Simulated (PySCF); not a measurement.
# BClH₅N: core binding energies at several levels of theory

Aim: compute the core binding energies of BClH₅N (`[NH3+][BH2-]Cl`) at several levels, and see how far they spread and what each costs.

Computed with PySCF 2.14.0, with density-fitted response routines of our own, on a single molecule in the gas phase. Atoms count from 0, in the outputs and in this text.

### 1 The starting structure

8 atoms, charge 0, multiplicity 1; geometry from: GFN2-xTB. The atoms were then displaced at random by about 0.01 Å, so the start is not that level's minimum.

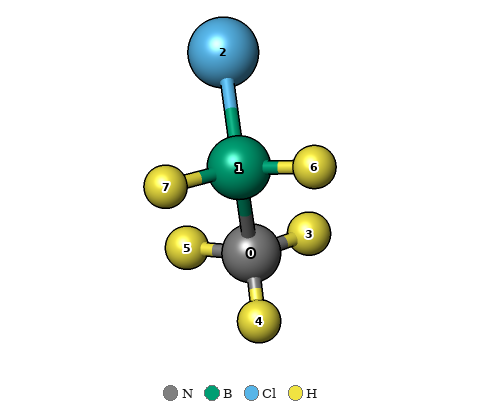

The starting geometry (nitrogen grey, boron teal, chlorine blue, hydrogen yellow), atoms numbered.

### 2 Relaxing the molecule at PBE0-D3(BJ)/def2-SVP

Job settings and geometry (Å):

```
{"job": {"xc": "PBE0", "basis": "def2-SVP", "d3": "d3bj", "grid": 1, "shake": 0.01, "kind": "geom"}, "charge": 0, "multiplicity": 1}
N      0.838760     0.148660     0.062260
B     -0.723970    -0.354380    -0.153190
Cl    -1.692400     1.062930     0.532590
H      0.977180     0.359750     1.047230
H      1.498940    -0.508460    -0.281490
H      0.908220     1.058050    -0.447520
H     -0.855660    -1.325550     0.505510
H     -0.895940    -0.460140    -1.317860
```

On the command line:

```
> OMP_NUM_THREADS=1 python probes_run.py task.json out
```

This one command runs all jobs of the session in turn.

Standard output:

```text
step   0  E = -542.40761926  max force = 0.033894
step   1  E = -542.40870797  max force = 0.015316
step   2  E = -542.41033931  max force = 0.005474
step   3  E = -542.41077530  max force = 0.002391
step   4  E = -542.41080720  max force = 0.000928
step   5  E = -542.41081835  max force = 0.000598
step   6  E = -542.41082508  max force = 0.000751
step   7  E = -542.41083319  max force = 0.000928
step   8  E = -542.41083783  max force = 0.000845
step   9  E = -542.41083935  max force = 0.000322
optimisation converged
```

It took 12 s on 1 thread of Arm Neoverse V2, shared host; peak memory 0.31 GiB.

Along the way:

```
step  energy from step 0 (eV)  largest force component (eV/Å)
   0                   0.0000                          1.7429
   1                  -0.0296                          0.7876
   2                  -0.0740                          0.2815
   3                  -0.0859                          0.1230
   4                  -0.0867                          0.0477
   5                  -0.0871                          0.0308
   6                  -0.0872                          0.0386
   7                  -0.0875                          0.0477
   8                  -0.0876                          0.0435
   9                  -0.0876                          0.0166
```

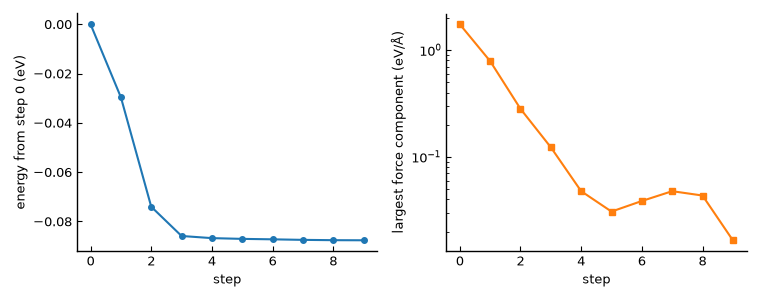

Energy and force, step by step.

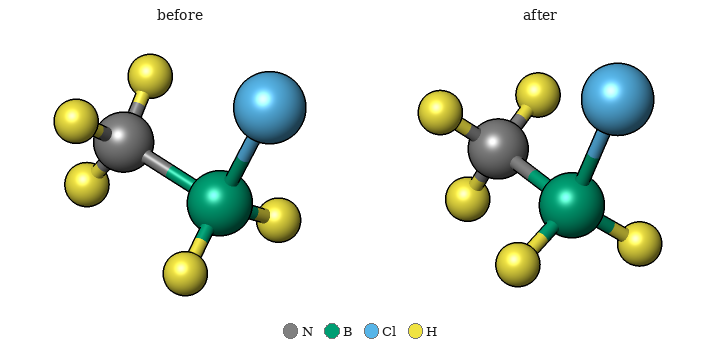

Before and after, at one scale.

Close pairs (by a distance rule), those that changed most:

```
  bond  before (Å)  after (Å)  change (Å)
 B1–H6       1.181      1.217      +0.037
 B1–H7       1.182      1.217      +0.035
 N0–B1       1.656      1.624      -0.031
 N0–H4       0.993      1.022      +0.029
 N0–H5       1.045      1.022      -0.023
B1–Cl2       1.848      1.856      +0.007
 N0–H3       1.017      1.022      +0.005
```

The end geometry stands in the next job.

```
                         at the end point                 value
  point group (found at 0.08 Å tolerance)                    Cs
rotational constants (GHz, main isotopes)  26.365, 5.181, 4.606
                        dipole moment (D)                  6.27
```

### 3 Core holes by ΔSCF: SCAN, X2C

Job settings and geometry (Å):

```
{"job": {"kind": "xps"}, "charge": 0, "multiplicity": 1}
N      0.800520    -0.017994     0.202758
B     -0.739499    -0.137393    -0.300122
Cl    -1.568101     1.313525     0.507285
H      0.840250    -0.043845     1.223925
H      1.379567    -0.774045    -0.167676
H      1.199631     0.875313    -0.093357
H     -1.145620    -1.204375     0.122724
H     -0.701972    -0.040431    -1.513168
```

With the program's defaults for keys left out, this is: delta-SCF UKS SCAN, pcX-2 on the ionised atom, pcseg-1 elsewhere, spin-free X2C.

Standard output:

```text
ground state, core basis on atom 0 (N), 102 functions
  cycle   1  E = -544.12267913  |g| = 3.33e-01
  cycle   2  E = -544.12980407  |g| = 3.27e-01
  cycle   3  E = -544.16018036  |g| = 4.73e-02
  cycle   4  E = -544.16062525  |g| = 2.25e-02
  cycle   5  E = -544.16073517  |g| = 4.22e-03
  cycle   6  E = -544.16073926  |g| = 8.22e-04
  cycle   7  E = -544.16074033  |g| = 1.98e-04
  E(ground) = -544.16687269 Eh
hole in N 1s of atom 0
  cycle   1  E = -528.47265831  |g| = 1.85e+00
  cycle   2  E = -524.70938660  |g| = 2.89e+00
  cycle   3  E = -528.83636698  |g| = 6.56e-01
  cycle   4  E = -529.09766501  |g| = 2.78e-01
  cycle   5  E = -529.14007124  |g| = 9.76e-02
  cycle   6  E = -529.14515622  |g| = 3.21e-02
  cycle   7  E = -529.14576328  |g| = 5.86e-03
  cycle   8  E = -529.14578353  |g| = 1.36e-03
  cycle   9  E = -529.14578433  |g| = 4.40e-04
  E(ion) = -529.15066628 Eh   <S^2> = 0.7647   hole on atom = 1.000   binding energy = 408.612 eV
ground state, core basis on atom 1 (B), 102 functions
  cycle   1  E = -544.14186674  |g| = 5.19e-02
  cycle   2  E = -544.14172342  |g| = 3.61e-02
  cycle   3  E = -544.14201813  |g| = 1.58e-02
  cycle   4  E = -544.14208900  |g| = 2.19e-03
  cycle   5  E = -544.14209309  |g| = 4.07e-04
  E(ground) = -544.15173206 Eh
hole in B 1s of atom 1
  cycle   1  E = -536.54052477  |g| = 1.17e+00
  cycle   2  E = -535.75608351  |g| = 1.62e+00
  cycle   3  E = -536.88455118  |g| = 3.34e-01
  cycle   4  E = -536.94004029  |g| = 1.31e-01
  cycle   5  E = -536.95059170  |g| = 2.20e-02
  cycle   6  E = -536.95080911  |g| = 1.16e-02
  cycle   7  E = -536.95098864  |g| = 3.96e-02
  cycle   8  E = -536.95087241  |g| = 6.48e-03
  cycle   9  E = -536.95089072  |g| = 2.97e-03
  cycle  10  E = -536.95089436  |g| = 2.37e-03
  cycle  11  E = -536.95089554  |g| = 2.01e-03
  cycle  12  E = -536.95089512  |g| = 1.52e-03
  cycle  13  E = -536.95089551  |g| = 1.06e-03
  cycle  14  E = -536.95089451  |g| = 1.13e-03
  cycle  15  E = -536.95089494  |g| = 1.09e-03
  cycle  16  E = -536.95089526  |g| = 9.39e-04
  cycle  17  E = -536.95089520  |g| = 7.78e-04
  cycle  18  E = -536.95089570  |g| = 1.21e-04
  E(ion) = -536.95828555 Eh   <S^2> = 0.7739   hole on atom = 1.000   binding energy = 195.744 eV
ground state, core basis on atom 2 (Cl), 113 functions
  cycle   1  E = -544.33288575  |g| = 4.87e-01
  cycle   2  E = -544.33304017  |g| = 5.07e-02
  cycle   3  E = -544.33299558  |g| = 4.01e-02
  cycle   4  E = -544.33319240  |g| = 8.81e-03
  cycle   5  E = -544.33320691  |g| = 1.63e-03
  cycle   6  E = -544.33320870  |g| = 2.69e-04
  E(ground) = -544.32441965 Eh
hole in Cl 1s of atom 2
  cycle   1  E = -439.18847180  |g| = 5.47e+00
  cycle   2  E = -439.86237840  |g| = 2.06e+00
  cycle   3  E = -440.31135152  |g| = 5.48e-01
  cycle   4  E = -440.41120914  |g| = 1.59e-01
  cycle   5  E = -440.42114739  |g| = 6.25e-02
  cycle   6  E = -440.42260720  |g| = 1.88e-02
  cycle   7  E = -440.42272617  |g| = 7.27e-03
  cycle   8  E = -440.42274869  |g| = 2.02e-03
  cycle   9  E = -440.42275043  |g| = 2.42e-04
  E(ion) = -440.42282312 Eh   <S^2> = 0.7520   hole on atom = 1.000   binding energy = 2827.306 eV
hole in Cl 2p of atom 2
  cycle   1  E = -536.32450759  |g| = 1.70e+00
  cycle   2  E = -536.46949876  |g| = 1.15e+00
  cycle   3  E = -536.77097885  |g| = 1.33e-01
  cycle   4  E = -536.77675109  |g| = 7.05e-02
  cycle   5  E = -536.77874034  |g| = 2.81e-02
  cycle   6  E = -536.77907067  |g| = 5.70e-03
  cycle   7  E = -536.77908650  |g| = 1.87e-03
  cycle   8  E = -536.77908680  |g| = 3.04e-04
  E(ion) = -536.77991756 Eh   <S^2> = 0.7517   hole on atom = 1.001   binding energy = 205.296 eV
  2p3/2 = 204.717 eV   2p1/2 = 206.371 eV
```

Wall time 12 s (1 thread of Arm Neoverse V2, shared host); peak memory 0.38 GiB.

Binding energies by hole, beside the orbital energy of the ground state; the difference holds orbital relaxation and, for a density functional, its self-interaction error:

```
       hole  stands for                       environment  ΔSCF (eV; 2p as the shell's mean)  −ε (eV)   ⟨S²⟩
  N1s on N0          N0  donor nitrogen of a Lewis adduct                             408.61    388.7  0.765
  B1s on B1          B1        boron bonded to Cl, N, 2 H                             195.74    179.9  0.774
Cl1s on Cl2         Cl2              chlorine bonded to B                            2827.31   2762.1  0.752
Cl2p on Cl2         Cl2              chlorine bonded to B                             205.27    191.9  0.752
```

With the spin-orbit splitting: Cl2 2p3/2 204.72, 2p1/2 206.37 eV. The table gives each 2p level as the mean over the whole 2p shell (two parts 2p3/2, one part 2p1/2), which differs a little from the single hole in the log.

### 4 Core-electron binding energies: B3LYP, X2C

Settings changed since step 3:

```diff
@@ -1,2 +1,2 @@
-{"job": {"kind": "xps"}, "charge": 0, "multiplicity": 1}
+{"job": {"kind": "xps", "xc": "B3LYP"}, "charge": 0, "multiplicity": 1}
 N      0.800520    -0.017994     0.202758
```

Level: delta-SCF UKS B3LYP, pcX-2 on the ionised atom, pcseg-1 elsewhere, spin-free X2C.

Standard output:

```text
ground state, core basis on atom 0 (N), 102 functions
  cycle   1  E = -544.14548814  |g| = 3.18e-01
  cycle   2  E = -544.15837061  |g| = 2.81e-01
  cycle   3  E = -544.18137132  |g| = 3.62e-02
  cycle   4  E = -544.18166224  |g| = 1.69e-02
  cycle   5  E = -544.18171702  |g| = 3.85e-03
  cycle   6  E = -544.18172197  |g| = 8.26e-04
  cycle   7  E = -544.18172253  |g| = 2.30e-04
  E(ground) = -544.18152550 Eh
hole in N 1s of atom 0
  cycle   1  E = -528.50249545  |g| = 1.86e+00
  cycle   2  E = -527.35915753  |g| = 2.29e+00
  cycle   3  E = -529.06158783  |g| = 4.23e-01
  cycle   4  E = -529.13347498  |g| = 2.35e-01
  cycle   5  E = -529.16752504  |g| = 4.84e-02
  cycle   6  E = -529.16865577  |g| = 1.20e-02
  cycle   7  E = -529.16874219  |g| = 3.11e-03
  cycle   8  E = -529.16874943  |g| = 7.77e-04
  cycle   9  E = -529.16875038  |g| = 2.87e-04
  E(ion) = -529.16859001 Eh   <S^2> = 0.7587   hole on atom = 1.000   binding energy = 408.523 eV
ground state, core basis on atom 1 (B), 102 functions
  cycle   1  E = -544.16650331  |g| = 3.67e-02
  cycle   2  E = -544.16647823  |g| = 2.32e-02
  cycle   3  E = -544.16657792  |g| = 1.07e-02
  cycle   4  E = -544.16660338  |g| = 1.58e-03
  cycle   5  E = -544.16660493  |g| = 2.16e-04
  E(ground) = -544.16647487 Eh
hole in B 1s of atom 1
  cycle   1  E = -536.54762633  |g| = 1.17e+00
  cycle   2  E = -536.00222538  |g| = 1.48e+00
  cycle   3  E = -536.91872328  |g| = 2.89e-01
  cycle   4  E = -536.95971553  |g| = 9.97e-02
  cycle   5  E = -536.96546212  |g| = 1.60e-02
  cycle   6  E = -536.96567393  |g| = 5.64e-03
  cycle   7  E = -536.96749149  |g| = 1.11e-01
  cycle   8  E = -536.96750482  |g| = 1.10e-01
  cycle   9  E = -536.96759907  |g| = 8.89e-02
  cycle  10  E = -536.96754501  |g| = 9.79e-02
[... 30 cycles left out ...]
  cycle  41  E = -536.87754787  |g| = 6.10e-01
  cycle  42  E = -536.86538813  |g| = 6.48e-01
  cycle  43  E = -536.96737693  |g| = 6.56e-02
  cycle  44  E = -536.96721784  |g| = 5.81e-02
  cycle  45  E = -536.96574786  |g| = 1.37e-02
  cycle  46  E = -536.93019456  |g| = 4.10e-01
  cycle  47  E = -536.95678605  |g| = 2.51e-01
  cycle  48  E = -536.96580460  |g| = 1.45e-01
  cycle  49  E = -536.96570004  |g| = 1.48e-01
  cycle  50  E = -536.96729715  |g| = 1.11e-01
hole again with damping 0.5
  cycle   1  E = -536.54762633  |g| = 1.17e+00
  cycle   2  E = -536.00222538  |g| = 1.48e+00
  cycle   3  E = -536.83195293  |g| = 4.83e-01
  cycle   4  E = -536.95497647  |g| = 1.42e-01
  cycle   5  E = -536.96441271  |g| = 4.69e-02
  cycle   6  E = -536.96429102  |g| = 4.96e-02
  cycle   7  E = -536.96560851  |g| = 3.06e-03
  cycle   8  E = -536.96581530  |g| = 7.40e-03
  cycle   9  E = -536.96694209  |g| = 4.06e-02
  cycle  10  E = -536.96710063  |g| = 4.62e-02
[... 60 cycles left out ...]
  cycle  71  E = -536.96761779  |g| = 5.45e-02
  cycle  72  E = -536.96763010  |g| = 5.66e-02
  cycle  73  E = -536.96774838  |g| = 5.29e-02
  cycle  74  E = -536.96793575  |g| = 8.91e-02
  cycle  75  E = -536.96743470  |g| = 3.66e-02
  cycle  76  E = -536.96709956  |g| = 2.03e-02
  cycle  77  E = -536.96549279  |g| = 2.74e-02
  cycle  78  E = -536.96558886  |g| = 2.63e-02
  cycle  79  E = -536.96486288  |g| = 1.78e-01
  cycle  80  E = -536.63568815  |g| = 1.13e+00
hole again, all orbitals by overlap
  cycle   1  E = -536.54762633  |g| = 1.17e+00
  cycle   2  E = -536.00222538  |g| = 1.48e+00
  cycle   3  E = -536.83195293  |g| = 4.83e-01
  cycle   4  E = -536.95497647  |g| = 1.42e-01
  cycle   5  E = -536.96441271  |g| = 4.69e-02
  cycle   6  E = -536.96429102  |g| = 4.96e-02
  cycle   7  E = -536.96560851  |g| = 3.06e-03
  cycle   8  E = -536.96581530  |g| = 7.40e-03
  cycle   9  E = -536.96694209  |g| = 4.06e-02
  cycle  10  E = -536.96710063  |g| = 4.62e-02
[... 60 cycles left out ...]
  cycle  71  E = -536.96761779  |g| = 5.45e-02
  cycle  72  E = -536.96763010  |g| = 5.66e-02
  cycle  73  E = -536.96774838  |g| = 5.29e-02
  cycle  74  E = -536.96793575  |g| = 8.91e-02
  cycle  75  E = -536.96743470  |g| = 3.66e-02
  cycle  76  E = -536.96709956  |g| = 2.03e-02
  cycle  77  E = -536.96549279  |g| = 2.74e-02
  cycle  78  E = -536.96558886  |g| = 2.63e-02
  cycle  79  E = -536.96486288  |g| = 1.78e-01
  cycle  80  E = -536.63568815  |g| = 1.13e+00
  E(ion) = -536.63556486 Eh   <S^2> = 0.7600   hole on atom = 0.574   binding energy = 204.926 eV
ground state, core basis on atom 2 (Cl), 113 functions
  cycle   1  E = -544.35428608  |g| = 2.64e-01
  cycle   2  E = -544.35444206  |g| = 4.12e-02
  cycle   3  E = -544.35448445  |g| = 2.23e-02
  cycle   4  E = -544.35455959  |g| = 4.10e-03
  cycle   5  E = -544.35456278  |g| = 3.60e-04
  E(ground) = -544.35445519 Eh
hole in Cl 1s of atom 2
  cycle   1  E = -439.30264834  |g| = 5.52e+00
  cycle   2  E = -440.00285120  |g| = 2.04e+00
  cycle   3  E = -440.46291541  |g| = 4.95e-01
  cycle   4  E = -440.53463012  |g| = 1.31e-01
  cycle   5  E = -440.54132290  |g| = 4.19e-02
  cycle   6  E = -440.54205451  |g| = 5.37e-03
  cycle   7  E = -440.54206431  |g| = 2.46e-03
  cycle   8  E = -440.54206784  |g| = 1.88e-04
  E(ion) = -440.54196579 Eh   <S^2> = 0.7511   hole on atom = 1.000   binding energy = 2824.882 eV
hole in Cl 2p of atom 2
  cycle   1  E = -536.36892145  |g| = 1.66e+00
  cycle   2  E = -536.54468695  |g| = 1.11e+00
  cycle   3  E = -536.81921465  |g| = 8.37e-02
  cycle   4  E = -536.82136343  |g| = 5.25e-02
  cycle   5  E = -536.82250054  |g| = 1.41e-02
  cycle   6  E = -536.82258237  |g| = 1.65e-03
  cycle   7  E = -536.82258429  |g| = 5.93e-04
  cycle   8  E = -536.82258475  |g| = 1.57e-04
  E(ion) = -536.82246219 Eh   <S^2> = 0.7519   hole on atom = 1.001   binding energy = 204.956 eV
  2p3/2 = 204.319 eV   2p1/2 = 205.968 eV
```

Run time: 37 s. Hardware: 1 thread of Arm Neoverse V2, shared host; peak memory 0.43 GiB.

Diagnosis: The run did not converge. Numbers from the part that failed are no properties of the molecule.

### 5 Core holes by ΔSCF: PBE0, X2C

Settings changed since step 4:

```diff
@@ -1,2 +1,2 @@
-{"job": {"kind": "xps", "xc": "B3LYP"}, "charge": 0, "multiplicity": 1}
+{"job": {"kind": "xps", "xc": "PBE0"}, "charge": 0, "multiplicity": 1}
 N      0.800520    -0.017994     0.202758
```

With the program's defaults for keys left out, this is: delta-SCF UKS PBE0, pcX-2 on the ionised atom, pcseg-1 elsewhere, spin-free X2C.

Standard output:

```text
ground state, core basis on atom 0 (N), 102 functions
  cycle   1  E = -543.86717694  |g| = 2.96e-01
  cycle   2  E = -543.88437103  |g| = 2.21e-01
  cycle   3  E = -543.89963320  |g| = 2.61e-02
  cycle   4  E = -543.89983087  |g| = 7.41e-03
  cycle   5  E = -543.89984331  |g| = 2.56e-03
  cycle   6  E = -543.89984476  |g| = 6.79e-04
  cycle   7  E = -543.89984516  |g| = 1.57e-04
  E(ground) = -543.89989146 Eh
hole in N 1s of atom 0
  cycle   1  E = -528.23684867  |g| = 1.86e+00
  cycle   2  E = -527.78364555  |g| = 1.90e+00
  cycle   3  E = -528.85520218  |g| = 3.30e-01
  cycle   4  E = -528.89347656  |g| = 1.30e-01
  cycle   5  E = -528.90367333  |g| = 2.80e-02
  cycle   6  E = -528.90409640  |g| = 5.20e-03
  cycle   7  E = -528.90411431  |g| = 1.89e-03
  cycle   8  E = -528.90411725  |g| = 5.39e-04
  cycle   9  E = -528.90411740  |g| = 1.57e-04
  E(ion) = -528.90416819 Eh   <S^2> = 0.7606   hole on atom = 1.000   binding energy = 408.054 eV
ground state, core basis on atom 1 (B), 102 functions
  cycle   1  E = -543.88436572  |g| = 4.94e-02
  cycle   2  E = -543.88434180  |g| = 2.56e-02
  cycle   3  E = -543.88444240  |g| = 1.45e-02
  cycle   4  E = -543.88448950  |g| = 1.51e-03
  cycle   5  E = -543.88448965  |g| = 1.56e-04
  E(ground) = -543.88457791 Eh
hole in B 1s of atom 1
  cycle   1  E = -536.29248357  |g| = 1.17e+00
  cycle   2  E = -535.89358639  |g| = 1.35e+00
  cycle   3  E = -536.66570851  |g| = 2.77e-01
  cycle   4  E = -536.70459308  |g| = 8.23e-02
  cycle   5  E = -536.70849269  |g| = 1.33e-02
  cycle   6  E = -536.70859036  |g| = 4.56e-03
  cycle   7  E = -536.70860302  |g| = 1.82e-03
  cycle   8  E = -536.70860534  |g| = 8.86e-04
  cycle   9  E = -536.70860798  |g| = 2.24e-04
  E(ion) = -536.70867785 Eh   <S^2> = 0.7659   hole on atom = 1.000   binding energy = 195.266 eV
ground state, core basis on atom 2 (Cl), 113 functions
  cycle   1  E = -544.07334009  |g| = 3.25e-01
  cycle   2  E = -544.07346824  |g| = 3.14e-02
  cycle   3  E = -544.07349050  |g| = 1.68e-02
  cycle   4  E = -544.07352302  |g| = 2.79e-03
  cycle   5  E = -544.07352637  |g| = 3.69e-04
  E(ground) = -544.07346085 Eh
hole in Cl 1s of atom 2
  cycle   1  E = -439.04378324  |g| = 5.51e+00
  cycle   2  E = -439.81743778  |g| = 1.93e+00
  cycle   3  E = -440.22749855  |g| = 4.23e-01
  cycle   4  E = -440.27892267  |g| = 1.09e-01
  cycle   5  E = -440.28355307  |g| = 3.33e-02
  cycle   6  E = -440.28401319  |g| = 4.05e-03
  cycle   7  E = -440.28401897  |g| = 1.81e-03
  cycle   8  E = -440.28402026  |g| = 1.60e-04
  E(ion) = -440.28395549 Eh   <S^2> = 0.7512   hole on atom = 1.000   binding energy = 2824.256 eV
hole in Cl 2p of atom 2
  cycle   1  E = -536.09477237  |g| = 1.65e+00
  cycle   2  E = -536.31274518  |g| = 1.04e+00
  cycle   3  E = -536.54625233  |g| = 7.11e-02
  cycle   4  E = -536.54780376  |g| = 4.59e-02
  cycle   5  E = -536.54868317  |g| = 1.10e-02
  cycle   6  E = -536.54873415  |g| = 1.38e-03
  cycle   7  E = -536.54873509  |g| = 5.85e-04
  cycle   8  E = -536.54873620  |g| = 1.65e-04
  E(ion) = -536.54865438 Eh   <S^2> = 0.7523   hole on atom = 1.001   binding energy = 204.760 eV
  2p3/2 = 204.125 eV   2p1/2 = 205.770 eV
```

Wall time 10 s (1 thread of Arm Neoverse V2, shared host); peak memory 0.43 GiB.

Binding energies by hole, beside the orbital energy of the ground state; the difference holds orbital relaxation and, for a density functional, its self-interaction error:

```
       hole  stands for                       environment  ΔSCF (eV; 2p as the shell's mean)  −ε (eV)   ⟨S²⟩
  N1s on N0          N0  donor nitrogen of a Lewis adduct                             408.05    394.3  0.761
  B1s on B1          B1        boron bonded to Cl, N, 2 H                             195.27    184.5  0.766
Cl1s on Cl2         Cl2              chlorine bonded to B                            2824.26   2775.5  0.751
Cl2p on Cl2         Cl2              chlorine bonded to B                             204.67    195.9  0.752
```

With the spin-orbit splitting: Cl2 2p3/2 204.12, 2p1/2 205.77 eV. The table gives each 2p level as the mean over the whole 2p shell (two parts 2p3/2, one part 2p1/2), which differs a little from the single hole in the log.

[end of part 1 of 3]
